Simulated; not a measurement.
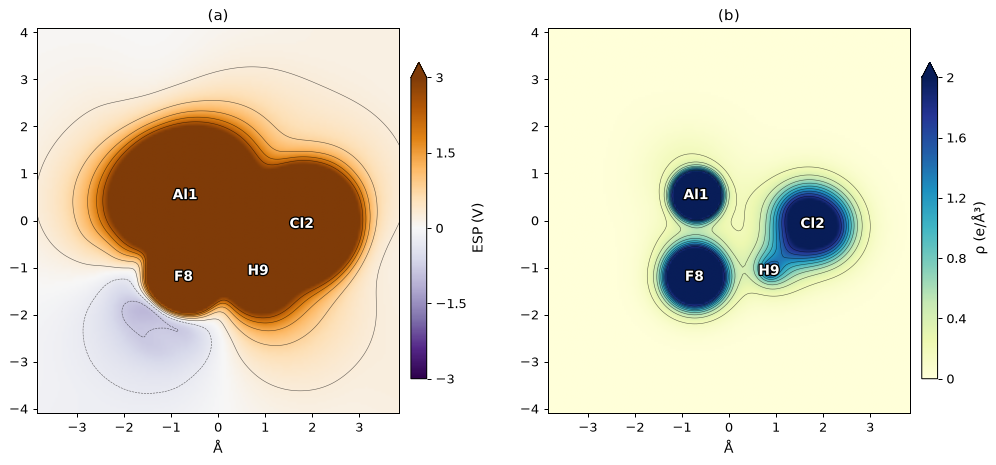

*CH4AlClF2. (a) molecular electrostatic potential; (b) electron density on the plane of atoms Al1, Cl2 and H9.*

The calculation used RKS PBE-D4/def2-SVP.

Input file:

```
crystal:
  periodic: [false, false, false]
  atoms:
    - { symbol: Al, position_ang: [0.031498, -0.593083, -0.482914] }
    - { symbol: Cl, position_ang: [-0.090491, 0.044043, 2.877556] }
    - { symbol: F, position_ang: [1.443283, 0.208636, -0.888698] }
    - { symbol: C, position_ang: [-1.720037, -0.039802, -1.089094] }
    - { symbol: H, position_ang: [-2.463344, -0.857174, -1.002732] }
    - { symbol: H, position_ang: [-2.073484, 0.808371, -0.466727] }
    - { symbol: H, position_ang: [-1.69252, 0.310499, -2.140735] }
    - { symbol: F, position_ang: [0.257635, -1.993992, 0.436693] }
    - { symbol: H, position_ang: [0.12956, -1.183699, 2.38675] }
basis:
  gaussian: { orbitals: def2-SVP }
hamiltonian:
  xc: pbe
  dispersion: d4
relax:
  f_tol: 0.03
  max_steps: 50
output:
  orbitals: {}
```

Launched as:

```sh
dft run input.yaml --threads 2 --pin off --max-ram 3072MiB --backend cpu --events-out ev --progress --plain --runs-dir out
```

The fields are those of the relaxed geometry.

Describe what can be read from this map.

Answer.
- The section cuts through Al, Cl, F and H sites.
- Al–Cl (2.55 Å): ρ at the midpoint is about 0.28 e/Å³, with its minimum of 0.19 e/Å³ about 1.0 Å from Al.
- Al–F (1.74 Å): ρ at the midpoint is about 0.66 e/Å³.
- Cl–H (1.36 Å): ρ at the midpoint is about 1.8 e/Å³.
- Outside the dense part of the molecule the potential is most negative (−1.0 V) near F8.

The PBE-D4/def2-SVP relaxation behind this (9 atoms in its input) took 16 s on 2 threads of Arm Neoverse V1, with a peak memory of 0.15 GiB. The host was shared with other jobs. The program was a development build.
